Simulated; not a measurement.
## Molecular dynamics of Si2H4F2 (part 1 of 3)

System: Si2H4F2.
Method: RKS B3LYP-D4/def2-SVP.

It belongs to a series of runs on one base structure; here: dynamics from the start. Figures and captions count atoms from 1; the log counts them from 0 in places.

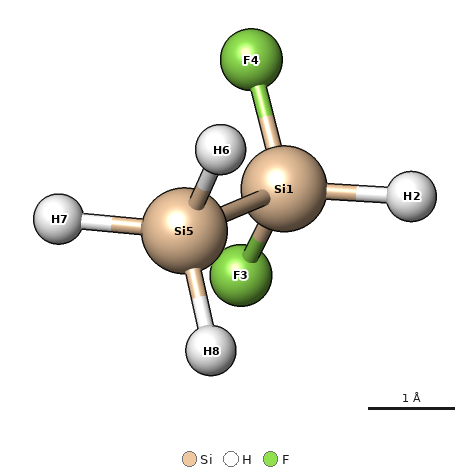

*The input geometry (ball-and-stick view, seen at a tilt; atoms are numbered from 1 in the order of the input).*

Input file
```yaml
crystal:
  periodic: [false, false, false]
  atoms:
    - { symbol: Si, position_ang: [0.033371, 0.014926, 0.053339] }
    - { symbol: H, position_ang: [0.600428, -0.096316, 1.42272] }
    - { symbol: F, position_ang: [1.249555, 0.391319, -0.954114] }
    - { symbol: F, position_ang: [-0.995991, 1.270599, 0.047193] }
    - { symbol: Si, position_ang: [-1.076569, -1.879838, -0.773499] }
    - { symbol: H, position_ang: [-2.22284, -2.213606, 0.121126] }
    - { symbol: H, position_ang: [-1.578335, -1.596559, -2.148348] }
    - { symbol: H, position_ang: [-0.130719, -3.033025, -0.811717] }
basis:
  gaussian: { orbitals: def2-SVP }
hamiltonian:
  xc: b3lyp
  dispersion: d4
md:
  timestep: 1.0
  n_steps: 100
  ensemble: nvt_nose_hoover
  temperature: 700.0
  initial_velocities: maxwell_boltzmann
  seed: 298999
  temperature_schedule:
    - { n_steps: 25, end_temperature: 700.0 }
    - { n_steps: 75, end_temperature: 1400.0 }
```

Run as:
```bash
dft run input.yaml --threads 1 --pin off --max-ram 2048MiB --backend cpu --events-out ev --progress --plain --runs-dir out
```

Output
```
Engine: dft, x86_64-unknown-linux-gnu
Functional definition: B3LYP
  parameter a0 = 0.2
  parameter ax = 0.72
  parameter ac = 0.81
  exchange = (1 - a0 - ax)*slater_x + ax*b88_x + a0*exact_x
  correlation = (1 - ac)*vwn_rpa_c + ac*lyp_c
837 factors; integrals over basis functions are off by at most 4.7e-4 eV
mean field evaluation 1: about -21246.1385 eV, gradient 4.1e1 eV
mean field evaluation 2: about -21241.9899 eV, gradient 6.8e1 eV
mean field evaluation 4: about -21248.8346 eV, gradient 7.0e-1 eV
mean field evaluation 8: about -21248.8420 eV, gradient 6.5e-3 eV
mean field -21248.84199255 eV, -780.8805402437 hartree, gradient 4.8e-5 eV, S^2 0.000000; 0 other end points of the search recorded, 0 dependent functions left out
the calculation of the forces begins
reference -21248.84223076 eV, -780.8805489980 hartree; 25, 25 occupied and 59, 59 virtual orbitals, 837 factors
md step     0: t =     0.00 fs  T =   700.0 K (target 700.0 K)  F+E_penalty+E_count = -21249.08679314 eV  E_kin = 0.542892 eV  conserved = -21248.54390114 eV  (22 SCF iters)
these checks for a lower state are left out or cut short: starts, cluster_reference, orbital_swaps, neighbouring_geometries, increment
837 factors; integrals over basis functions are off by at most 4.7e-4 eV
mean field evaluation 16: about -21248.8280 eV, gradient 4.0e-2 eV
mean field -21248.82798065 eV, -780.8800253160 hartree, gradient 4.6e-5 eV, S^2 0.000000; 0 other end points of the search recorded, 0 dependent functions left out
the calculation of the forces begins
reference -21248.82821918 eV, -780.8800340818 hartree; 25, 25 occupied and 59, 59 virtual orbitals, 837 factors
md step     1: t =     1.00 fs  T =   683.2 K (target 700.0 K)  F+E_penalty+E_count = -21249.07355867 eV  E_kin = 0.529884 eV  conserved = -21248.54367461 eV  (24 SCF iters, 3 dispersion substeps)
[... from here on the SCF iterations and repeated set-up lines of each step are left out, up to the last step ...]
md step     2: t =     2.00 fs  T =   638.1 K (target 700.0 K)  F+E_penalty+E_count = -21249.03788811 eV  E_kin = 0.494865 eV  conserved = -21248.54302622 eV  (24 SCF iters, 3 dispersion substeps)
md step     3: t =     3.00 fs  T =   577.4 K (target 700.0 K)  F+E_penalty+E_count = -21248.99009684 eV  E_kin = 0.447824 eV  conserved = -21248.54228757 eV  (24 SCF iters, 3 dispersion substeps)
md step     4: t =     4.00 fs  T =   516.0 K (target 700.0 K)  F+E_penalty+E_count = -21248.94193415 eV  E_kin = 0.400226 eV  conserved = -21248.54174784 eV  (24 SCF iters, 3 dispersion substeps)
md step     5: t =     5.00 fs  T =   464.8 K (target 700.0 K)  F+E_penalty+E_count = -21248.90197854 eV  E_kin = 0.360491 eV  conserved = -21248.54156943 eV  (24 SCF iters, 3 dispersion substeps)
md step     6: t =     6.00 fs  T =   427.3 K (target 700.0 K)  F+E_penalty+E_count = -21248.87304522 eV  E_kin = 0.331430 eV  conserved = -21248.54175880 eV  (23 SCF iters, 3 dispersion substeps)
md step     7: t =     7.00 fs  T =   400.0 K (target 700.0 K)  F+E_penalty+E_count = -21248.85213037 eV  E_kin = 0.310202 eV  conserved = -21248.54215481 eV  (24 SCF iters, 3 dispersion substeps)
md step     8: t =     8.00 fs  T =   375.1 K (target 700.0 K)  F+E_penalty+E_count = -21248.83305644 eV  E_kin = 0.290936 eV  conserved = -21248.54244868 eV  (24 SCF iters, 3 dispersion substeps)
md step     9: t =     9.00 fs  T =   347.5 K (target 700.0 K)  F+E_penalty+E_count = -21248.81134239 eV  E_kin = 0.269476 eV  conserved = -21248.54231720 eV  (24 SCF iters, 3 dispersion substeps)
md step    10: t =    10.00 fs  T =   319.7 K (target 700.0 K)  F+E_penalty+E_count = -21248.78905938 eV  E_kin = 0.247953 eV  conserved = -21248.54169513 eV  (24 SCF iters, 3 dispersion substeps)
md step    11: t =    11.00 fs  T =   303.4 K (target 700.0 K)  F+E_penalty+E_count = -21248.77552501 eV  E_kin = 0.235283 eV  conserved = -21248.54098633 eV  (23 SCF iters, 3 dispersion substeps)
md step    12: t =    12.00 fs  T =   311.0 K (target 700.0 K)  F+E_penalty+E_count = -21248.78112064 eV  E_kin = 0.241226 eV  conserved = -21248.54081972 eV  (23 SCF iters, 3 dispersion substeps)
md step    13: t =    13.00 fs  T =   345.3 K (target 700.0 K)  F+E_penalty+E_count = -21248.80810916 eV  E_kin = 0.267822 eV  conserved = -21248.54143413 eV  (24 SCF iters, 3 dispersion substeps)
md step    14: t =    14.00 fs  T =   394.8 K (target 700.0 K)  F+E_penalty+E_count = -21248.84721957 eV  E_kin = 0.306226 eV  conserved = -21248.54242017 eV  (24 SCF iters, 3 dispersion substeps)
md step    15: t =    15.00 fs  T =   441.3 K (target 700.0 K)  F+E_penalty+E_count = -21248.88360671 eV  E_kin = 0.342228 eV  conserved = -21248.54314974 eV  (24 SCF iters, 3 dispersion substeps)
md step    16: t =    16.00 fs  T =   470.7 K (target 700.0 K)  F+E_penalty+E_count = -21248.90617987 eV  E_kin = 0.365046 eV  conserved = -21248.54330680 eV  (24 SCF iters, 3 dispersion substeps)
md step    17: t =    17.00 fs  T =   479.9 K (target 700.0 K)  F+E_penalty+E_count = -21248.91255759 eV  E_kin = 0.372184 eV  conserved = -21248.54299072 eV  (24 SCF iters, 3 dispersion substeps)
md step    18: t =    18.00 fs  T =   475.0 K (target 700.0 K)  F+E_penalty+E_count = -21248.90778913 eV  E_kin = 0.368377 eV  conserved = -21248.54249957 eV  (23 SCF iters, 3 dispersion substeps)
md step    19: t =    19.00 fs  T =   465.7 K (target 700.0 K)  F+E_penalty+E_count = -21248.89975307 eV  E_kin = 0.361198 eV  conserved = -21248.54213025 eV  (24 SCF iters, 3 dispersion substeps)
md step    20: t =    20.00 fs  T =   459.6 K (target 700.0 K)  F+E_penalty+E_count = -21248.89442795 eV  E_kin = 0.356434 eV  conserved = -21248.54207397 eV  (24 SCF iters, 3 dispersion substeps)
md step    21: t =    21.00 fs  T =   457.8 K (target 700.0 K)  F+E_penalty+E_count = -21248.89281226 eV  E_kin = 0.355050 eV  conserved = -21248.54236819 eV  (24 SCF iters, 3 dispersion substeps)
md step    22: t =    22.00 fs  T =   454.6 K (target 700.0 K)  F+E_penalty+E_count = -21248.89031540 eV  E_kin = 0.352595 eV  conserved = -21248.54287420 eV  (24 SCF iters, 3 dispersion substeps)
md step    23: t =    23.00 fs  T =   440.3 K (target 700.0 K)  F+E_penalty+E_count = -21248.87906473 eV  E_kin = 0.341514 eV  conserved = -21248.54326860 eV  (24 SCF iters, 3 dispersion substeps)
md step    24: t =    24.00 fs  T =   407.6 K (target 700.0 K)  F+E_penalty+E_count = -21248.85299586 eV  E_kin = 0.316101 eV  conserved = -21248.54317190 eV  (24 SCF iters, 3 dispersion substeps)
md step    25: t =    25.00 fs  T =   358.4 K (target 700.0 K)  F+E_penalty+E_count = -21248.81360488 eV  E_kin = 0.277971 eV  conserved = -21248.54244320 eV  (24 SCF iters, 3 dispersion substeps)
md step    26: t =    26.00 fs  T =   306.5 K (target 704.7 K)  F+E_penalty+E_count = -21248.77185052 eV  E_kin = 0.237704 eV  conserved = -21248.54144275 eV  (24 SCF iters, 3 dispersion substeps)
md step    27: t =    27.00 fs  T =   270.2 K (target 714.0 K)  F+E_penalty+E_count = -21248.74262844 eV  E_kin = 0.209533 eV  conserved = -21248.54084147 eV  (23 SCF iters, 3 dispersion substeps)
md step    28: t =    28.00 fs  T =   260.6 K (target 723.3 K)  F+E_penalty+E_count = -21248.73491105 eV  E_kin = 0.202097 eV  conserved = -21248.54100041 eV  (23 SCF iters, 3 dispersion substeps)
md step    29: t =    29.00 fs  T =   275.1 K (target 732.7 K)  F+E_penalty+E_count = -21248.74637374 eV  E_kin = 0.213376 eV  conserved = -21248.54165633 eV  (24 SCF iters, 3 dispersion substeps)
md step    30: t =    30.00 fs  T =   301.7 K (target 742.0 K)  F+E_penalty+E_count = -21248.76707566 eV  E_kin = 0.234009 eV  conserved = -21248.54226383 eV  (24 SCF iters, 3 dispersion substeps)
md step    31: t =    31.00 fs  T =   328.6 K (target 751.3 K)  F+E_penalty+E_count = -21248.78753467 eV  E_kin = 0.254867 eV  conserved = -21248.54248444 eV  (23 SCF iters, 3 dispersion substeps)
md step    32: t =    32.00 fs  T =   351.0 K (target 760.7 K)  F+E_penalty+E_count = -21248.80405140 eV  E_kin = 0.272233 eV  conserved = -21248.54233499 eV  (23 SCF iters, 3 dispersion substeps)
md step    33: t =    33.00 fs  T =   371.3 K (target 770.0 K)  F+E_penalty+E_count = -21248.81875088 eV  E_kin = 0.288001 eV  conserved = -21248.54204183 eV  (23 SCF iters, 3 dispersion substeps)
md step    34: t =    34.00 fs  T =   395.2 K (target 779.3 K)  F+E_penalty+E_count = -21248.83618899 eV  E_kin = 0.306476 eV  conserved = -21248.54186225 eV  (23 SCF iters, 3 dispersion substeps)
md step    35: t =    35.00 fs  T =   426.0 K (target 788.7 K)  F+E_penalty+E_count = -21248.85927849 eV  E_kin = 0.330409 eV  conserved = -21248.54197129 eV  (23 SCF iters, 3 dispersion substeps)
md step    36: t =    36.00 fs  T =   461.9 K (target 798.0 K)  F+E_penalty+E_count = -21248.88644484 eV  E_kin = 0.358210 eV  conserved = -21248.54240150 eV  (23 SCF iters, 3 dispersion substeps)
md step    37: t =    37.00 fs  T =   494.4 K (target 807.3 K)  F+E_penalty+E_count = -21248.91108205 eV  E_kin = 0.383425 eV  conserved = -21248.54300619 eV  (23 SCF iters, 3 dispersion substeps)
md step    38: t =    38.00 fs  T =   511.9 K (target 816.7 K)  F+E_penalty+E_count = -21248.92387343 eV  E_kin = 0.397028 eV  conserved = -21248.54347393 eV  (23 SCF iters, 3 dispersion substeps)
md step    39: t =    39.00 fs  T =   505.6 K (target 826.0 K)  F+E_penalty+E_count = -21248.91763631 eV  E_kin = 0.392129 eV  conserved = -21248.54346343 eV  (23 SCF iters, 3 dispersion substeps)
md step    40: t =    40.00 fs  T =   475.5 K (target 835.3 K)  F+E_penalty+E_count = -21248.89242169 eV  E_kin = 0.368804 eV  conserved = -21248.54288853 eV  (23 SCF iters, 3 dispersion substeps)
md step    41: t =    41.00 fs  T =   432.1 K (target 844.7 K)  F+E_penalty+E_count = -21248.85668281 eV  E_kin = 0.335108 eV  conserved = -21248.54209680 eV  (23 SCF iters, 3 dispersion substeps)
md step    42: t =    42.00 fs  T =   389.5 K (target 854.0 K)  F+E_penalty+E_count = -21248.82205491 eV  E_kin = 0.302109 eV  conserved = -21248.54163576 eV  (23 SCF iters, 3 dispersion substeps)
md step    43: t =    43.00 fs  T =   356.4 K (target 863.3 K)  F+E_penalty+E_count = -21248.79535822 eV  E_kin = 0.276415 eV  conserved = -21248.54172931 eV  (23 SCF iters, 3 dispersion substeps)
md step    44: t =    44.00 fs  T =   331.3 K (target 872.7 K)  F+E_penalty+E_count = -21248.77523576 eV  E_kin = 0.256967 eV  conserved = -21248.54210010 eV  (23 SCF iters, 3 dispersion substeps)
md step    45: t =    45.00 fs  T =   307.6 K (target 882.0 K)  F+E_penalty+E_count = -21248.75607286 eV  E_kin = 0.238599 eV  conserved = -21248.54231090 eV  (23 SCF iters, 3 dispersion substeps)
md step    46: t =    46.00 fs  T =   281.2 K (target 891.3 K)  F+E_penalty+E_count = -21248.73447748 eV  E_kin = 0.218118 eV  conserved = -21248.54215755 eV  (23 SCF iters, 3 dispersion substeps)
md step    47: t =    47.00 fs  T =   254.7 K (target 900.7 K)  F+E_penalty+E_count = -21248.71255766 eV  E_kin = 0.197523 eV  conserved = -21248.54173819 eV  (23 SCF iters, 3 dispersion substeps)
md step    48: t =    48.00 fs  T =   235.8 K (target 910.0 K)  F+E_penalty+E_count = -21248.69662517 eV  E_kin = 0.182889 eV  conserved = -21248.54129991 eV  (24 SCF iters, 3 dispersion substeps)
md step    49: t =    49.00 fs  T =   233.1 K (target 919.3 K)  F+E_penalty+E_count = -21248.69346871 eV  E_kin = 0.180816 eV  conserved = -21248.54106896 eV  (24 SCF iters, 3 dispersion substeps)
md step    50: t =    50.00 fs  T =   251.3 K (target 928.7 K)  F+E_penalty+E_count = -21248.70674110 eV  E_kin = 0.194894 eV  conserved = -21248.54117579 eV  (23 SCF iters, 3 dispersion substeps)
md step    51: t =    51.00 fs  T =   288.3 K (target 938.0 K)  F+E_penalty+E_count = -21248.73483595 eV  E_kin = 0.223596 eV  conserved = -21248.54161946 eV  (23 SCF iters, 3 dispersion substeps)
md step    52: t =    52.00 fs  T =   335.6 K (target 947.3 K)  F+E_penalty+E_count = -21248.77087330 eV  E_kin = 0.260259 eV  conserved = -21248.54224756 eV  (22 SCF iters, 3 dispersion substeps)
md step    53: t =    53.00 fs  T =   381.0 K (target 956.7 K)  F+E_penalty+E_count = -21248.80512563 eV  E_kin = 0.295475 eV  conserved = -21248.54276540 eV  (23 SCF iters, 3 dispersion substeps)
md step    54: t =    54.00 fs  T =   414.6 K (target 966.0 K)  F+E_penalty+E_count = -21248.82957928 eV  E_kin = 0.321516 eV  conserved = -21248.54286662 eV  (23 SCF iters, 3 dispersion substeps)
md step    55: t =    55.00 fs  T =   434.0 K (target 975.3 K)  F+E_penalty+E_count = -21248.84247409 eV  E_kin = 0.336621 eV  conserved = -21248.54250174 eV  (23 SCF iters, 3 dispersion substeps)
md step    56: t =    56.00 fs  T =   445.4 K (target 984.7 K)  F+E_penalty+E_count = -21248.84886990 eV  E_kin = 0.345441 eV  conserved = -21248.54203595 eV  (23 SCF iters, 3 dispersion substeps)
md step    57: t =    57.00 fs  T =   456.4 K (target 994.0 K)  F+E_penalty+E_count = -21248.85524179 eV  E_kin = 0.353942 eV  conserved = -21248.54196130 eV  (23 SCF iters, 3 dispersion substeps)
md step    58: t =    58.00 fs  T =   467.9 K (target 1003.3 K)  F+E_penalty+E_count = -21248.86244130 eV  E_kin = 0.362892 eV  conserved = -21248.54236328 eV  (23 SCF iters, 3 dispersion substeps)
md step    59: t =    59.00 fs  T =   472.8 K (target 1012.7 K)  F+E_penalty+E_count = -21248.86445780 eV  E_kin = 0.366675 eV  conserved = -21248.54283587 eV  (23 SCF iters, 3 dispersion substeps)
md step    60: t =    60.00 fs  T =   462.4 K (target 1022.0 K)  F+E_penalty+E_count = -21248.85423049 eV  E_kin = 0.358623 eV  conserved = -21248.54293283 eV  (23 SCF iters, 3 dispersion substeps)
md step    61: t =    61.00 fs  T =   434.9 K (target 1031.3 K)  F+E_penalty+E_count = -21248.83025446 eV  E_kin = 0.337258 eV  conserved = -21248.54254793 eV  (23 SCF iters, 3 dispersion substeps)
md step    62: t =    62.00 fs  T =   397.3 K (target 1040.7 K)  F+E_penalty+E_count = -21248.79837563 eV  E_kin = 0.308146 eV  conserved = -21248.54189143 eV  (23 SCF iters, 3 dispersion substeps)
md step    63: t =    63.00 fs  T =   362.5 K (target 1050.0 K)  F+E_penalty+E_count = -21248.76875309 eV  E_kin = 0.281111 eV  conserved = -21248.54127368 eV  (23 SCF iters, 3 dispersion substeps)
md step    64: t =    64.00 fs  T =   342.5 K (target 1059.3 K)  F+E_penalty+E_count = -21248.75106210 eV  E_kin = 0.265619 eV  conserved = -21248.54094500 eV  (23 SCF iters, 3 dispersion substeps)
md step    65: t =    65.00 fs  T =   344.1 K (target 1068.7 K)  F+E_penalty+E_count = -21248.75051144 eV  E_kin = 0.266852 eV  conserved = -21248.54102494 eV  (23 SCF iters, 3 dispersion substeps)
md step    66: t =    66.00 fs  T =   365.9 K (target 1078.0 K)  F+E_penalty+E_count = -21248.76589813 eV  E_kin = 0.283760 eV  conserved = -21248.54147456 eV  (23 SCF iters, 3 dispersion substeps)
md step    67: t =    67.00 fs  T =   399.3 K (target 1087.3 K)  F+E_penalty+E_count = -21248.79023235 eV  E_kin = 0.309662 eV  conserved = -21248.54207741 eV  (23 SCF iters, 3 dispersion substeps)
md step    68: t =    68.00 fs  T =   432.7 K (target 1096.7 K)  F+E_penalty+E_count = -21248.81416510 eV  E_kin = 0.335597 eV  conserved = -21248.54248312 eV  (23 SCF iters, 3 dispersion substeps)
md step    69: t =    69.00 fs  T =   458.4 K (target 1106.0 K)  F+E_penalty+E_count = -21248.83135904 eV  E_kin = 0.355493 eV  conserved = -21248.54240959 eV  (23 SCF iters, 3 dispersion substeps)
md step    70: t =    70.00 fs  T =   477.1 K (target 1115.3 K)  F+E_penalty+E_count = -21248.84262480 eV  E_kin = 0.370037 eV  conserved = -21248.54194131 eV  (23 SCF iters, 3 dispersion substeps)
md step    71: t =    71.00 fs  T =   496.7 K (target 1124.7 K)  F+E_penalty+E_count = -21248.85448759 eV  E_kin = 0.385233 eV  conserved = -21248.54158399 eV  (23 SCF iters, 3 dispersion substeps)
md step    72: t =    72.00 fs  T =   522.8 K (target 1134.0 K)  F+E_penalty+E_count = -21248.87177545 eV  E_kin = 0.405473 eV  conserved = -21248.54180006 eV  (23 SCF iters, 3 dispersion substeps)
md step    73: t =    73.00 fs  T =   551.1 K (target 1143.3 K)  F+E_penalty+E_count = -21248.89099620 eV  E_kin = 0.427393 eV  conserved = -21248.54248918 eV  (23 SCF iters, 3 dispersion substeps)
md step    74: t =    74.00 fs  T =   568.7 K (target 1152.7 K)  F+E_penalty+E_count = -21248.90172916 eV  E_kin = 0.441095 eV  conserved = -21248.54310757 eV  (23 SCF iters, 3 dispersion substeps)
md step    75: t =    75.00 fs  T =   564.0 K (target 1162.0 K)  F+E_penalty+E_count = -21248.89450043 eV  E_kin = 0.437438 eV  conserved = -21248.54321529 eV  (24 SCF iters, 5 dispersion substeps)
md step    76: t =    76.00 fs  T =   534.4 K (target 1171.3 K)  F+E_penalty+E_count = -21248.86744703 eV  E_kin = 0.414444 eV  conserved = -21248.54277477 eV  (24 SCF iters, 5 dispersion substeps)
md step    77: t =    77.00 fs  T =   487.8 K (target 1180.7 K)  F+E_penalty+E_count = -21248.82715591 eV  E_kin = 0.378296 eV  conserved = -21248.54204729 eV  (24 SCF iters, 5 dispersion substeps)
md step    78: t =    78.00 fs  T =   438.1 K (target 1190.0 K)  F+E_penalty+E_count = -21248.78483808 eV  E_kin = 0.339798 eV  conserved = -21248.54136760 eV  (23 SCF iters, 5 dispersion substeps)
md step    79: t =    79.00 fs  T =   398.9 K (target 1199.3 K)  F+E_penalty+E_count = -21248.75114301 eV  E_kin = 0.309361 eV  conserved = -21248.54099191 eV  (23 SCF iters, 5 dispersion substeps)
md step    80: t =    80.00 fs  T =   377.7 K (target 1208.7 K)  F+E_penalty+E_count = -21248.73203933 eV  E_kin = 0.292928 eV  conserved = -21248.54103758 eV  (23 SCF iters, 5 dispersion substeps)
md step    81: t =    81.00 fs  T =   374.0 K (target 1218.0 K)  F+E_penalty+E_count = -21248.72689127 eV  E_kin = 0.290037 eV  conserved = -21248.54145182 eV  (23 SCF iters, 5 dispersion substeps)
md step    82: t =    82.00 fs  T =   379.9 K (target 1227.3 K)  F+E_penalty+E_count = -21248.72929291 eV  E_kin = 0.294616 eV  conserved = -21248.54199471 eV  (23 SCF iters, 5 dispersion substeps)
md step    83: t =    83.00 fs  T =   385.2 K (target 1236.7 K)  F+E_penalty+E_count = -21248.73089817 eV  E_kin = 0.298735 eV  conserved = -21248.54228167 eV  (23 SCF iters, 5 dispersion substeps)
md step    84: t =    84.00 fs  T =   384.6 K (target 1246.0 K)  F+E_penalty+E_count = -21248.72733669 eV  E_kin = 0.298313 eV  conserved = -21248.54200189 eV  (23 SCF iters, 5 dispersion substeps)
md step    85: t =    85.00 fs  T =   383.3 K (target 1255.3 K)  F+E_penalty+E_count = -21248.72271077 eV  E_kin = 0.297309 eV  conserved = -21248.54127142 eV  (23 SCF iters, 5 dispersion substeps)
md step    86: t =    86.00 fs  T =   394.3 K (target 1264.7 K)  F+E_penalty+E_count = -21248.72763807 eV  E_kin = 0.305771 eV  conserved = -21248.54070330 eV  (23 SCF iters, 5 dispersion substeps)
md step    87: t =    87.00 fs  T =   427.2 K (target 1274.0 K)  F+E_penalty+E_count = -21248.75019881 eV  E_kin = 0.331332 eV  conserved = -21248.54087603 eV  (23 SCF iters, 5 dispersion substeps)
md step    88: t =    88.00 fs  T =   478.9 K (target 1283.3 K)  F+E_penalty+E_count = -21248.78756842 eV  E_kin = 0.371403 eV  conserved = -21248.54171563 eV  (23 SCF iters, 5 dispersion substeps)
md step    89: t =    89.00 fs  T =   533.8 K (target 1292.7 K)  F+E_penalty+E_count = -21248.82702687 eV  E_kin = 0.413974 eV  conserved = -21248.54260149 eV  (23 SCF iters, 5 dispersion substeps)
md step    90: t =    90.00 fs  T =   575.0 K (target 1302.0 K)  F+E_penalty+E_count = -21248.85499809 eV  E_kin = 0.445972 eV  conserved = -21248.54299247 eV  (24 SCF iters, 5 dispersion substeps)
md step    91: t =    91.00 fs  T =   594.6 K (target 1311.3 K)  F+E_penalty+E_count = -21248.86528317 eV  E_kin = 0.461159 eV  conserved = -21248.54278895 eV  (24 SCF iters, 5 dispersion substeps)
md step    92: t =    92.00 fs  T =   595.9 K (target 1320.7 K)  F+E_penalty+E_count = -21248.86091271 eV  E_kin = 0.462166 eV  conserved = -21248.54222835 eV  (24 SCF iters, 5 dispersion substeps)
md step    93: t =    93.00 fs  T =   589.7 K (target 1330.0 K)  F+E_penalty+E_count = -21248.85068640 eV  E_kin = 0.457352 eV  conserved = -21248.54164556 eV  (24 SCF iters, 5 dispersion substeps)
md step    94: t =    94.00 fs  T =   587.7 K (target 1339.3 K)  F+E_penalty+E_count = -21248.84394629 eV  E_kin = 0.455772 eV  conserved = -21248.54131284 eV  (24 SCF iters, 5 dispersion substeps)
md step    95: t =    95.00 fs  T =   596.7 K (target 1348.7 K)  F+E_penalty+E_count = -21248.84614963 eV  E_kin = 0.462794 eV  conserved = -21248.54137911 eV  (24 SCF iters, 5 dispersion substeps)
md step    96: t =    96.00 fs  T =   615.9 K (target 1358.0 K)  F+E_penalty+E_count = -21248.85640720 eV  E_kin = 0.477630 eV  conserved = -21248.54183034 eV  (24 SCF iters, 5 dispersion substeps)
```

Run time: the B3LYP-D4/def2-SVP dynamics run behind this (8 atoms in its input) needed 2.4 min of wall time on one thread of Intel Xeon 6975P-C (Granite Rapids), with a peak memory of 0.18 GiB. The host was shared, and the program was a development build.
